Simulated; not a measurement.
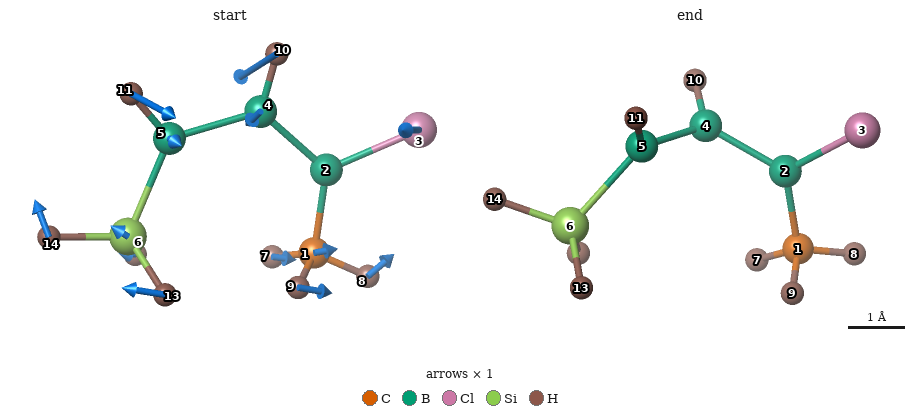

The structure of CH₈B₃ClSi before (left) and after (right) a relaxation, at one scale. The blue arrows give the displacements, at their true length.

Style: ball-and-stick. Shown at a tilt.

The run prepares the start of a later molecular dynamics calculation, from a guessed geometry.

Theory: RKS B3LYP-D4/STO-3G. (no spin polarisation; force threshold 0.02 eV/Å; at most 40 steps)

> Summarise the run.

After 25 geometry steps the energy has fallen by 41.4 kcal/mol. Largest force component: 3.6 eV/Å at the start, 0.017 eV/Å at the end. An H atom moves most after the best rigid fit: 1.80 Å. By element the largest moves are H 1.80 Å, Cl 1.21 Å, B 0.59 Å, C 0.46 Å, Si 0.40 Å. Near-neighbour distances that change, for instance: B–B 1.731 → 1.595 Å, B–H 1.110 → 1.180 Å, C–H 1.168 → 1.105 Å, H–Si 1.500 → 1.448 Å. Bond angles that change, for instance: B–B–H 116.0° → 123.7°, B–B–Si 126.0° → 118.9°, B–Si–H 109.0° → 113.5°. Among other motions, groups turn about B–B by about 90°, B–B by about 85°, B–Si by about 55°. Cost: 100 s on 1 thread of Arm Neoverse V1 (shared host), peak memory 0.15 GiB.

Limits of the set-up: STO-3G is a minimal basis, so the numbers are rough.
